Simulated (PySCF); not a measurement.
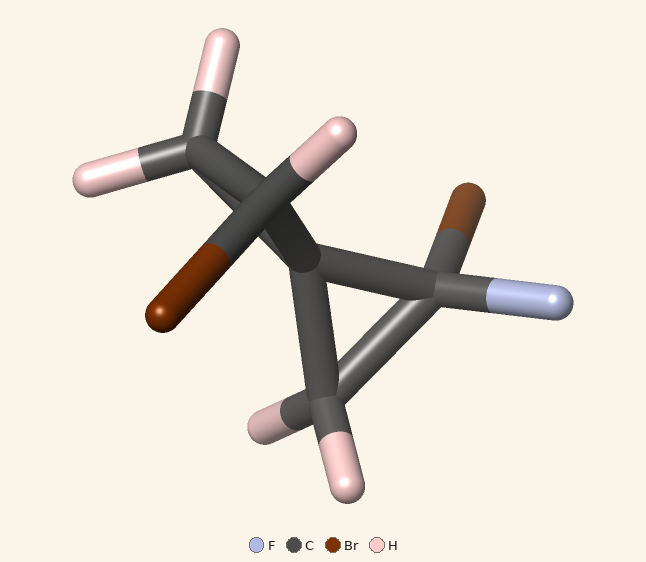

Computed geometry: GFN2-xTB optimisation. No frequency run is at hand to confirm it as a minimum. Level of theory: ωB97X-D/def2-SVPD, gas phase (PySCF 2.14.0). Excitations: vertical, linear response.

**Estimate the mean static polarisability.**

100.5 bohr³.

**Give the dipole moment at this level.**

1.49 D.

**Give the HOMO energy (Kohn–Sham orbital) at this level.**

−9.66 eV.

**Estimate the brightest of the 8 lowest singlets.**

7.65 eV.

The geometry is semi-empirical. Around Br such bond lengths and angles can be off by a tenth of an ångström or more and by several degrees, and values that hang on the shape move with them.

Run time: the TDDFT wB97X-D/def2-SVPD run behind this (13 atoms in its input) needed 1.8 min on one thread of Arm Neoverse V2, with a peak memory of 1.1 GiB. The host was shared with other jobs, which can slow a run.
